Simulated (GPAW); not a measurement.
# Near-edge structure at the N K edge of wurtzite (GaN)₁₋ₓ(InN)ₓ at x = 0, part 2 of 2

Aim: the N K edge in wurtzite (GaN)₁₋ₓ(InN)ₓ at x = 0, one member of a composition series.

GPAW 26.7.0; X-ray absorption from dipole matrix elements to empty bands, plane-wave PAW PBE.

So far. Step 3 (The field without a hole): The mesh shows a gap of 1.90 eV. The excited electron is kept all the same, so that all members of the series, with or without a gap, are treated alike.

**5. Spectrum with XCH, N atom 2**

The holes are 5.2 Å apart. In GPAW the data set carries the hole's charge, so charge=0 means a charged cell and charge=-1 a neutral one. The excited electron is kept in the cell, where it fills the lowest empty states and screens the hole. After the field has converged, empty bands are computed with the density fixed and the dipole matrix elements are summed.

The absorber has 3 Ga at 1.95 Å and 1 Ga at 1.96 Å (tetrahedral).

xas.py reads:

```python
import numpy as np
from ase import Atoms
from ase.parallel import parprint, paropen
from gpaw import GPAW, PW, FermiDirac, Mixer, MixerDif, setup_paths
from gpaw.test import gen
setup_paths.insert(0, '.')
gen('N', name='fch1s', xcname='PBE', corehole=(1, 0, 1), write_xml=True)
from gpaw.mpi import world
world.barrier()

atoms = Atoms('GaNGaNGaNGaNGaNGaNGaNGaN',
    cell=[[6.378, 0, 0],
     [0, 5.52351, 0],
     [0, 0, 5.185]],
    scaled_positions=[[0, 0.9999918, 0.0004548],
     [0, 0.3332985, 0.1231778],
     [0, 0.3333411, 0.5004343],
     [0, 0.0000345, 0.6235841],
     [0.2500049, 0.5000011, 0.0004471],
     [0.2500413, 0.8332989, 0.1231757],
     [0.2500051, 0.8333319, 0.5004269],
     [0.2500416, 0.5000342, 0.6235801],
     [0.5, 0.0000108, 0.00044],
     [0.5, 0.3332992, 0.1231772],
     [0.5, 0.3333222, 0.50042],
     [0.5, 0.0000339, 0.6235804],
     [0.7499951, 0.5000011, 0.0004471],
     [0.7499587, 0.8332989, 0.1231757],
     [0.7499949, 0.8333319, 0.5004269],
     [0.7499584, 0.5000342, 0.6235801]],
    pbc=True)
atoms.calc = calc = GPAW(legacy_gpaw=True, mode=PW(500, force_complex_dtype=True), xc='PBE', setups={1: 'fch1s'},
    kpts={'size': (3, 3, 3), 'gamma': True}, occupations=FermiDirac(0.04),
    charge=-1, mixer=Mixer(0.1, 5, 50), maxiter=150,
    convergence={'density': 0.0001, 'eigenstates': 1e-6}, txt='scf.txt')
energy = atoms.get_potential_energy() + calc.get_reference_energy()
ef = calc.get_fermi_level()
out = dict(energy=energy, fermi=ef, forces=atoms.get_forces().tolist())
parprint(f'all-electron energy {energy:.4f} eV, Fermi level {ef:.4f} eV')
ev = np.array([[calc.get_eigenvalues(k, s) for k in range(len(calc.get_ibz_k_points()))] for s in range(calc.get_number_of_spins())])
out['homo'], out['lumo'], out['counts'] = ev[ev < ef].max(), ev[ev > ef].min(), sorted(set((ev < ef).sum((0, 2)).tolist()))
out['filled'] = (ev[:, 0] < ef).sum(1).tolist()

from ase.units import Ha
from gpaw.xas import dipole_matrix_elements
nb = int(calc.get_number_of_electrons() / 2) + 95
top, nb = nb, nb + 8 + nb // 12
nscf = calc.fixed_density(kpts={'size': (4, 4, 4), 'gamma': True}, nbands=nb,
    convergence={'bands': top, 'eigenstates': 5e-3}, maxiter=60, txt='nscf.txt')
cell = atoms.cell.array
ops = [cell.T @ U.T @ np.linalg.inv(cell.T) for U in nscf.wfs.kd.symmetry.op_scc]
filled = [32]  # bands filled in the ground state, by spin
E = np.arange(-6, 30, 0.1)
fwhm = np.interp(E, [4, 25], [0.9, 3.5])
Y, X, zero, highest = 0, 0, 1e9, 1e9
for spin in range(nscf.get_number_of_spins()):
    wfs = nscf.wfs
    mine = wfs.bd.get_slice()  # this rank's bands
    A = dipole_matrix_elements(wfs.setups[1])
    eps = np.zeros((wfs.kd.nibzkpts, nb))
    d = np.zeros((3, A.shape[1], wfs.kd.nibzkpts, nb), complex)
    for kpt in wfs.kpt_u:
        if kpt.s == spin and 1 in kpt.P_ani:
            eps[kpt.k, mine] = kpt.eps_n * Ha
            d[:, :, kpt.k, mine] = (kpt.weight * wfs.nspins / 2) ** 0.5 * np.inner(A, kpt.P_ani[1])
    world.sum(eps)
    world.sum(d)
    T = np.einsum('amkn,bmkn->abkn', d, d.conj()).real
    T = sum(np.einsum('ai,ijkn,bj->abkn', R, T, R) for R in ops) / len(ops)
    empty = np.ones_like(eps, bool) & (np.arange(nb) >= filled[spin])
    zero, highest = min(zero, eps[empty].min()), min(highest, eps[:, top - 1].min())
    lines = [(eps, T, empty)] if spin == 0 else lines + [(eps, T, empty)]
for eps, T, empty in lines:
    f = np.einsum('aakn->akn', T).reshape(3, -1)
    x = eps.ravel() - zero
    w = np.interp(x, E, fwhm) / 2.35482
    g = np.exp(-0.5 * ((E[:, None] - x) / w) ** 2) / (w * (2 * np.pi) ** 0.5)
    Y = Y + (f * empty.ravel()) @ g.T
    X = X + (f * ~empty.ravel()) @ g.T
out.update(E=E.round(2).tolist(), xas=Y.tolist(), xes=X.tolist(), zero=zero, valid=highest - zero, nk=len(eps), nb=nb)
for i in range(0, len(E), 10):
    parprint(f'{E[i]:7.2f}', *(f'{v:10.3e}' for v in Y[:, i]))
import json
with paropen('out.json', 'w') as f:
    json.dump(out, f)
```

Launch:

```console
$ OMP_NUM_THREADS=1 mpirun -n 4 gpaw python xas.py
```

Numbers of over 12 decimals in the logs are rounded to 6 here.

The program printed:

```text
Input parameters:
  charge: -1
  convergence: {density: 0.0001,
                eigenstates: 1e-06}
  kpts: {gamma: True,
         size: (3, 3, 3)}
  maxiter: 150
  mixer: {backend: pulay,
          beta: 0.1,
          method: separate,
          nmaxold: 5,
          weight: 50}
  mode: {ecut: 500.0,
         force_complex_dtype: True,
         name: pw}
  occupations: {fixmagmom: False,
                name: fermi-dirac,
                width: 0.04}
  setups: {1: fch1s}
  xc: PBE

Initialize ...

[... PAW data sets ...]

Reference energy: -434510.885647  # eV

Spin-paired calculation

[... convergence settings ...]
Symmetries present (total): 2
  [... symmetry matrices ...]

27 k-points: 3 x 3 x 3 Monkhorst-Pack grid
10 k-points in the irreducible part of the Brillouin zone
       k-points in crystal coordinates                weights
   0:     0.00000000    0.00000000    0.00000000          1/27
   1:     0.00000000    0.00000000    0.33333333          2/27
   2:     0.00000000    0.33333333   -0.33333333          2/27
   3:     0.00000000    0.33333333    0.00000000          2/27
   4:     0.00000000    0.33333333    0.33333333          2/27
   5:     0.33333333    0.00000000    0.00000000          2/27
   6:     0.33333333    0.00000000    0.33333333          4/27
   7:     0.33333333    0.33333333   -0.33333333          4/27
   8:     0.33333333    0.33333333    0.00000000          4/27
   9:     0.33333333    0.33333333    0.33333333          4/27

Wave functions: Plane wave expansion
  Cutoff energy: 500.000 eV
  Number of coefficients (min, max): 4608, 4664
  Pulay-stress correction: 0.000000 eV/Ang^3 (de/decut=0.000000)
  Using FFTW library
  Wavefunction extrapolation:
    Improved wavefunction reuse through dual PAW basis

Occupation numbers: Fermi-Dirac:
  width: 0.0400  # eV

Eigensolver
   Davidson(niter=2)

Densities:
  Coarse grid: 35*30*27 grid
  Fine grid: 70*60*54 grid
  Total Charge: 0.000000

Density mixing:
  Method: separate
  Backend: pulay
  Linear mixing parameter: 0.1
  old densities: 5
  Width of damping distribution: 1.1
  Damping of long wavelength oscillations: 50

[... Hamiltonian set-up ...]
Number of atoms: 16
Number of atomic orbitals: 64
Number of bands in calculation: 43
Number of valence electrons: 65
Bands to converge: occupied

... initialized

Initializing position-dependent things.

Density initialized from atomic densities
Creating initial wave functions:
  43 bands from LCAO basis set

Positions:
   0 Ga     0.000000    5.523465    0.002358    ( 0.0000,  0.0000,  0.0000)
   1 N      0.000000    1.840978    0.638677    ( 0.0000,  0.0000,  0.0000)
   2 Ga     0.000000    1.841213    2.594752    ( 0.0000,  0.0000,  0.0000)
   3 N      0.000000    0.000191    3.233284    ( 0.0000,  0.0000,  0.0000)
   4 Ga     1.594531    2.761761    0.002318    ( 0.0000,  0.0000,  0.0000)
   5 N      1.594763    4.602735    0.638666    ( 0.0000,  0.0000,  0.0000)
   6 Ga     1.594533    4.602917    2.594713    ( 0.0000,  0.0000,  0.0000)
[...]
13 N      4.783237    4.602735    0.638666    ( 0.0000,  0.0000,  0.0000)
  14 Ga     4.783467    4.602917    2.594713    ( 0.0000,  0.0000,  0.0000)
  15 N      4.783235    2.761944    3.233263    ( 0.0000,  0.0000,  0.0000)

Unit cell:
           periodic     x           y           z      points  spacing
  1. axis:    yes    6.378000    0.000000    0.000000    35     0.1822
  2. axis:    yes    0.000000    5.523510    0.000000    30     0.1841
  3. axis:    yes    0.000000    0.000000    5.185000    27     0.1920

  Lengths:   6.378000   5.523510   5.185000
  Angles:   90.000000  90.000000  90.000000

Effective grid spacing dv^(1/3) = 0.1861

iter:   1  -124.078096
iter:   2  -115.578037   -1.04  -0.60
iter:   3  -105.968884   -0.22  -0.69
iter:   4  -105.863289   -1.74  -1.11
iter:   5  -106.176477   -1.55  -1.17
iter:   6  -105.965879   -1.17  -1.52
iter:   7  -105.687445   -1.65  -1.58
iter:   8  -105.672601   -3.17  -2.27
iter:   9  -105.674685c  -3.31  -2.52
iter:  10  -105.670263c  -3.62  -2.39
iter:  11  -105.670616c  -3.82  -2.91
iter:  12  -105.670051c  -4.46  -2.94
iter:  13  -105.670048c  -5.55  -3.33
iter:  14  -105.670030c  -5.84  -3.36
iter:  15  -105.670028c  -6.17c -3.52
iter:  16  -105.670021c  -6.15c -3.59
iter:  17  -105.670019c  -7.16c -3.81
iter:  18  -105.670018c  -6.78c -4.06c

Converged after 18 iterations.

Dipole moment: (-0.000000, 4.583270, -6.041750) |e|*Ang

Energy contributions relative to reference atoms: (reference = -434510.885647)

Kinetic:       +267.712886
Potential:     -232.795926
External:        +0.000000
XC:            -140.513002
Entropy (-ST):   -0.017321
Local:           -0.065315
SIC:             +0.000000
--------------------------
Free energy:   -105.678679
Extrapolated:  -105.670018

Showing only first 2 kpts
 Kpt  Band  Eigenvalues  Occupancy
  0    30      6.35925    2.00000
  0    31      6.40234    2.00000
  0    32      8.03796    2.00000
  0    33     10.56960    0.00057

  1    30      6.14902    2.00000
  1    31      6.16858    2.00000
  1    32      9.65548    2.00000
[...]
Fermi level: 10.24342

No gap
No difference between direct/indirect transitions

Forces in eV/Ang:
  0 Ga    0.00000   -1.19473   -0.40439
  1 N     0.00000   -0.06929    0.08581
  2 Ga    0.00000    0.00155    1.15102
  3 N     0.00000    0.30265   -0.06204
  4 Ga    1.07823    0.57743   -0.41782
  5 N    -0.26820    0.03736    0.04351
  6 Ga    0.18120    0.08031    0.04923
[...]
13 N     0.26820    0.03736    0.04351
 14 Ga   -0.18120    0.08031    0.04923
 15 N     0.24778   -0.09676   -0.05011
Scalar-relativistic atomic PBE calculation for N (Nitrogen, Z=7)
Core hole in 1s state (1s occupation: 1.0)
300 radial gridpoints.
|------------------------------------------------|
|------------------------------------------------|
[... the atom generator's iteration count ...]

Energy contributions:
-------------------------
Kinetic:      +38.893141
XC:            -4.740592
Potential:    -73.160590
-------------------------
Total:        -39.008042

state      eigenvalue         ekin         rmax
-----------------------------------------------
1s^1.0 :   -16.784323    23.680985        0.144
2s^2.0 :    -1.344151     3.188451        0.910
2p^3.0 :    -0.921356     2.945085        0.787
-----------------------------------------------
(units: Bohr and Hartree)

Generating PAW setup
Kinetic energy of the core from tauc = 23.696066
Cutoffs:
rc(s)=1.140
rc(p)=1.000
rc(d)=1.090
rc(vbar)=1.120
rc(comp)=1.090
rc(nct)=1.140

Kinetic energy of the core states: 23.680985
Charge: 1.0
Core electrons: 1.0
Valence electrons: 5.0
Pseudo-core charge: 0.003697
Shape function alpha=8.417
Pseudo-electron charge 4.916039
state    eigenvalue         norm
--------------------------------
2s(2) :    -1.344151     1.101188
*s    :    -0.344151
2p(3) :    -0.921356     0.903322
*p    :     0.078644
*d    :     0.000000
--------------------------------

Diagonalizing with gridspacing h=0.050

state   all-electron     PAW
-------------------------------
2s:      -1.344151    -1.345632
2p:      -0.921356    -0.925433
*d:                   -0.065555
*f:                   -0.013847
-------------------------------
all-electron energy -434616.5557 eV, Fermi level 10.2434 eV
[...]
27.00  9.131e-05  9.135e-05  8.529e-05
  28.00  9.419e-05  9.287e-05  7.216e-05
  29.00  8.486e-05  8.353e-05  5.514e-05
```

It took 96 s on 4 MPI ranks of Intel Xeon Platinum 8259CL at 2.50GHz (Skylake/Cascade Lake), shared host; peak memory 0.4 GiB.

The N K spectrum, N atom 2, excited-electron core hole (neutral cell) (energy from the bottom of the conduction band, which holds the excited electron; intensity scaled to a mean of 1 over the first 20 eV; polarised curves are means over the symmetry-equivalent atoms):

| E (eV) | isotropic | ε ⊥ c | ε ∥ c |
| --- | --- | --- | --- |
| -2.0 | 0.00 | 0.00 | 0.00 |
| -0.5 | 0.00 | 0.00 | 0.00 |
| 1.0 | 0.07 | 0.08 | 0.05 |
| 2.5 | 0.88 | 0.91 | 0.84 |
| 4.0 | 2.41 | 2.24 | 2.75 |
| 5.5 | 3.24 | 3.60 | 2.52 |
| 7.0 | 1.46 | 1.32 | 1.75 |
| 8.5 | 1.09 | 0.93 | 1.42 |
| 10.0 | 0.78 | 0.94 | 0.47 |
| 11.5 | 0.82 | 0.99 | 0.48 |
| 13.0 | 0.51 | 0.45 | 0.64 |
| 14.5 | 0.33 | 0.26 | 0.48 |
| 16.0 | 0.44 | 0.40 | 0.52 |
| 17.5 | 0.54 | 0.49 | 0.64 |
| 19.0 | 0.72 | 0.70 | 0.77 |
| 20.5 | 0.89 | 0.94 | 0.78 |
| 22.0 | 1.03 | 1.09 | 0.92 |
| 23.5 | 0.90 | 0.88 | 0.94 |

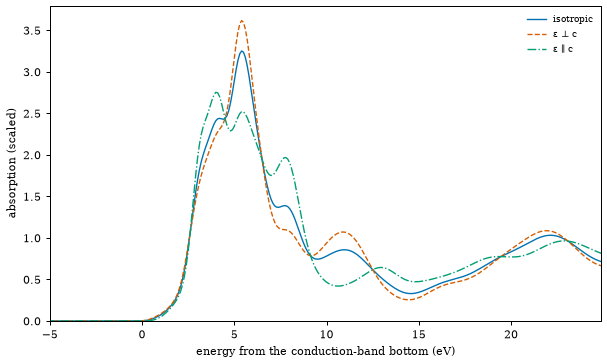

The N K edge, N atom 2, excited-electron core hole (neutral cell): main maxima at 5.4, 11.0 and 22.1 eV.

Main maxima below 24 eV (height): 5.4 eV (3.25), 11.0 eV (0.86) and 22.1 eV (1.03). A K edge sees empty p states on the absorber.

The total-energy difference is 406.57 eV. One term is added: -7.82 eV, since the hole is spin-paired here and a spin-polarised one costs that much less in the free atom (computed apart). The photon energy is then 398.75 eV. The functional leaves an error of a few eV in such absolute values.

**6. Cell without a hole, the energy reference**

The absorbing element, whose data set is made anew, changes for the next run, so it gets a reference energy of its own.

scf.py reads:

```python
import numpy as np
from ase import Atoms
from ase.parallel import parprint, paropen
from gpaw import GPAW, PW, FermiDirac, Mixer, MixerDif, setup_paths
from gpaw.test import gen
setup_paths.insert(0, '.')
gen('Ga', name='nch1s', xcname='PBE', corehole=(1, 0, 0), write_xml=True)
from gpaw.mpi import world
world.barrier()

atoms = Atoms('GaNGaNGaNGaNGaNGaNGaNGaN',
    cell=[[6.378, 0, 0],
     [0, 5.52351, 0],
     [0, 0, 5.185]],
    scaled_positions=[[0, 0.9999918, 0.0004548],
     [0, 0.3332985, 0.1231778],
     [0, 0.3333411, 0.5004343],
     [0, 0.0000345, 0.6235841],
     [0.2500049, 0.5000011, 0.0004471],
     [0.2500413, 0.8332989, 0.1231757],
     [0.2500051, 0.8333319, 0.5004269],
     [0.2500416, 0.5000342, 0.6235801],
     [0.5, 0.0000108, 0.00044],
     [0.5, 0.3332992, 0.1231772],
     [0.5, 0.3333222, 0.50042],
     [0.5, 0.0000339, 0.6235804],
     [0.7499951, 0.5000011, 0.0004471],
     [0.7499587, 0.8332989, 0.1231757],
     [0.7499949, 0.8333319, 0.5004269],
     [0.7499584, 0.5000342, 0.6235801]],
    pbc=True)
atoms.calc = calc = GPAW(legacy_gpaw=True, mode=PW(500, force_complex_dtype=True), xc='PBE', setups={0: 'nch1s'},
    kpts={'size': (3, 3, 3), 'gamma': True}, occupations=FermiDirac(0.02),
    charge=0, mixer=Mixer(0.1, 5, 50), maxiter=150,
    convergence={'density': 0.0001, 'eigenstates': 1e-6}, txt='scf.txt')
energy = atoms.get_potential_energy() + calc.get_reference_energy()
ef = calc.get_fermi_level()
out = dict(energy=energy, fermi=ef, forces=atoms.get_forces().tolist())
parprint(f'all-electron energy {energy:.4f} eV, Fermi level {ef:.4f} eV')
ev = np.array([[calc.get_eigenvalues(k, s) for k in range(len(calc.get_ibz_k_points()))] for s in range(calc.get_number_of_spins())])
out['homo'], out['lumo'], out['counts'] = ev[ev < ef].max(), ev[ev > ef].min(), sorted(set((ev < ef).sum((0, 2)).tolist()))
out['filled'] = (ev[:, 0] < ef).sum(1).tolist()
import json
with paropen('out.json', 'w') as f:
    json.dump(out, f)
```

Launch:

```console
$ OMP_NUM_THREADS=1 mpirun -n 4 gpaw python scf.py
```

The program printed:

```text
Input parameters:
  convergence: {density: 0.0001,
                eigenstates: 1e-06}
  kpts: {gamma: True,
         size: (3, 3, 3)}
  maxiter: 150
  mixer: {backend: pulay,
          beta: 0.1,
          method: separate,
          nmaxold: 5,
          weight: 50}
  mode: {ecut: 500.0,
         force_complex_dtype: True,
         name: pw}
  occupations: {fixmagmom: False,
                name: fermi-dirac,
[...]
4s(2) :    -0.328732     1.135119
*s    :     0.671268
4p(1) :    -0.094810     1.011555
*p    :     0.905190
*d    :     0.000000
--------------------------------

Diagonalizing with gridspacing h=0.050

state   all-electron     PAW
-------------------------------
4s:      -0.328732    -0.328886
4p:      -0.094810    -0.094897
*d:                    0.028969
*f:                    0.063419
-------------------------------
all-electron energy -435023.1257 eV, Fermi level 7.2577 eV
[key lines of the parts left out:]
Converged after 17 iterations.
Dipole moment: (-0.000000, 4.673835, -5.985034) |e|*Ang
Free energy:    -91.980671
Fermi level: 7.25768
```

It took 24 s on 4 MPI ranks; peak memory 0.24 GiB.

Reference energy: -435023.126 eV with the cores included.

**7. Spectrum with XCH, Ga atom 1**

The holes are 5.2 Å apart. The excited electron is kept in the cell, where it fills the lowest empty states and screens the hole. After the field has converged, empty bands are computed with the density fixed and the dipole matrix elements are summed.

The absorber has 4 N at 1.95 Å (tetrahedral).

xas.py, as its differences from that of step 5:

```diff
@@ -6,3 +6,3 @@
 setup_paths.insert(0, '.')
-gen('N', name='fch1s', xcname='PBE', corehole=(1, 0, 1), write_xml=True)
+gen('Ga', name='fch1s', xcname='PBE', corehole=(1, 0, 1), write_xml=True)
 from gpaw.mpi import world
@@ -31,3 +31,3 @@
     pbc=True)
-atoms.calc = calc = GPAW(legacy_gpaw=True, mode=PW(500, force_complex_dtype=True), xc='PBE', setups={1: 'fch1s'},
+atoms.calc = calc = GPAW(legacy_gpaw=True, mode=PW(500, force_complex_dtype=True), xc='PBE', setups={0: 'fch1s'},
     kpts={'size': (3, 3, 3), 'gamma': True}, occupations=FermiDirac(0.04),
@@ -53,3 +53,3 @@
 E = np.arange(-6, 30, 0.1)
-fwhm = np.interp(E, [4, 25], [0.9, 3.5])
+fwhm = np.interp(E, [4, 25], [1.82, 3.5])
 Y, X, zero, highest = 0, 0, 1e9, 1e9
@@ -58,3 +58,3 @@
     mine = wfs.bd.get_slice()  # this rank's bands
-    A = dipole_matrix_elements(wfs.setups[1])
+    A = dipole_matrix_elements(wfs.setups[0])
     eps = np.zeros((wfs.kd.nibzkpts, nb))
@@ -62,5 +62,5 @@
     for kpt in wfs.kpt_u:
-        if kpt.s == spin and 1 in kpt.P_ani:
+        if kpt.s == spin and 0 in kpt.P_ani:
             eps[kpt.k, mine] = kpt.eps_n * Ha
-            d[:, :, kpt.k, mine] = (kpt.weight * wfs.nspins / 2) ** 0.5 * np.inner(A, kpt.P_ani[1])
+            d[:, :, kpt.k, mine] = (kpt.weight * wfs.nspins / 2) ** 0.5 * np.inner(A, kpt.P_ani[0])
     world.sum(eps)
```

Launch:

```console
$ OMP_NUM_THREADS=1 mpirun -n 4 gpaw python xas.py
```

The program printed:

```text
Input parameters:
  charge: -1
  convergence: {density: 0.0001,
                eigenstates: 1e-06}
  kpts: {gamma: True,
         size: (3, 3, 3)}
  maxiter: 150
  mixer: {backend: pulay,
          beta: 0.1,
          method: separate,
          nmaxold: 5,
          weight: 50}
  mode: {ecut: 500.0,
         force_complex_dtype: True,
         name: pw}
  occupations: {fixmagmom: False,
[...]
*p    :     0.585016
*d    :     0.000000
--------------------------------

Diagonalizing with gridspacing h=0.050

state   all-electron     PAW
-------------------------------
4s:      -0.719303    -0.719529
4p:      -0.414984    -0.415179
*d:                   -0.111571
*f:                   -0.022852
-------------------------------
all-electron energy -424620.5932 eV, Fermi level 10.3820 eV
[...]
28.00  1.275e-07  1.281e-07  1.284e-07
  29.00  1.204e-07  1.210e-07  9.792e-08
[key lines of the parts left out:]
Converged after 19 iterations.
Dipole moment: (-0.000000, 4.697883, -6.084228) |e|*Ang
Free energy:    -98.892959
Fermi level: 10.38201
```

Elapsed: 95 s, on 4 MPI ranks; peak memory 0.41 GiB; 6.3 min of CPU time.

The Ga K spectrum, Ga atom 1, excited-electron core hole (neutral cell) (energy from the bottom of the conduction band, which holds the excited electron; intensity scaled to a mean of 1 over the first 20 eV; polarised curves are means over the symmetry-equivalent atoms):

| E (eV) | isotropic | ε ⊥ c | ε ∥ c |
| --- | --- | --- | --- |
| -2.0 | 0.00 | 0.00 | 0.00 |
| -0.5 | 0.00 | 0.00 | 0.00 |
| 1.0 | 0.06 | 0.06 | 0.07 |
| 2.5 | 0.73 | 0.75 | 0.69 |
| 4.0 | 1.13 | 1.11 | 1.16 |
| 5.5 | 1.18 | 0.96 | 1.61 |
| 7.0 | 1.76 | 1.69 | 1.90 |
| 8.5 | 1.93 | 2.32 | 1.16 |
| 10.0 | 1.21 | 1.35 | 0.92 |
| 11.5 | 1.02 | 0.92 | 1.21 |
| 13.0 | 0.71 | 0.61 | 0.89 |
| 14.5 | 0.59 | 0.51 | 0.74 |
| 16.0 | 0.76 | 0.67 | 0.94 |
| 17.5 | 0.97 | 0.89 | 1.13 |
| 19.0 | 1.06 | 1.10 | 0.99 |
| 20.5 | 0.95 | 1.07 | 0.73 |
| 22.0 | 0.85 | 0.93 | 0.68 |
| 23.5 | 0.77 | 0.79 | 0.72 |
| 25.0 | 0.79 | 0.73 | 0.89 |

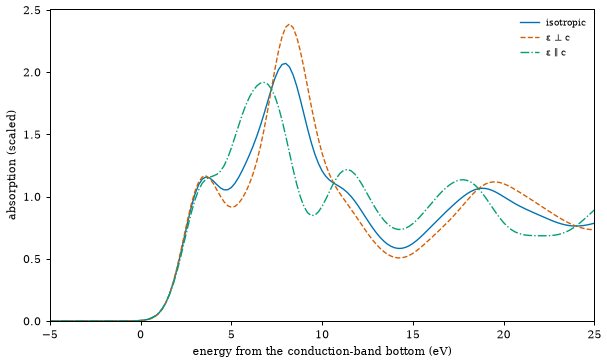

The Ga K edge, Ga atom 1, excited-electron core hole (neutral cell): main maxima at 3.6, 8.0 and 18.8 eV.

Main maxima below 24 eV (height): 3.6 eV (1.16), 8.0 eV (2.07) and 18.8 eV (1.07). 

The energy difference (zero at 10403 eV) isn't read as a photon energy: for so heavy an absorber the terms left out (the hole's spin, the functional's error) amount to tens of eV or more.

**8. Results**

- absorber and edge: N K, atom 2 of the ground-state input (counted from 1)
- surroundings: 3 Ga at 1.95 Å and 1 Ga at 1.96 Å (tetrahedral)
- highest intensity below 16 eV: 5.4 eV above the zero, height 3.25
- photon energy of the zero, with the added terms: 398.8 eV (raw 406.6 eV; uncertain by a few eV)

The N K edge of atom 2, with 3 Ga at 1.95 Å and 1 Ga at 1.96 Å (tetrahedral), has its highest intensity of the first 16 eV at 5.4 eV above the zero, near 404 eV in photon energy (uncertain by a few eV), 3.3 times the mean level of the first 20 eV (Gaussian full width 0.9 eV up to 4 eV, rising linearly to 3.5 eV at 25 eV). At the N K edge of atom 2 polarisation matters most near 5.4 eV, where the curves differ by 1.1 on this scale. The holes are only 5.2 Å apart, so the shape is probably not converged with cell size; no larger cell was run here. The mesh is coarse (0.30 Å⁻¹ between points), so small maxima may be mesh ripples.

[Banner, clock and machine lines of the logs are left out without a mark of their own.]

[Logs are printed without paths, hosts, clocks, repeated set-up lines and the standing remarks that a program may print on its own settings, such as how far it seeks lower states.]

[Hosts, paths, dates, database ids (printed as entryN), source tags and the programs' standing remarks are cut or masked in the printed files.]

[Lists of maxima count a maximum above −3 eV only where it reaches 4 % of the highest in the window and stands out from its surroundings by 2 % of it (1.5 % where it reaches 55 %); shoulders and weaker maxima are passed over, and of the rest the first, up to two pre-edge ones and the few strongest are named.]
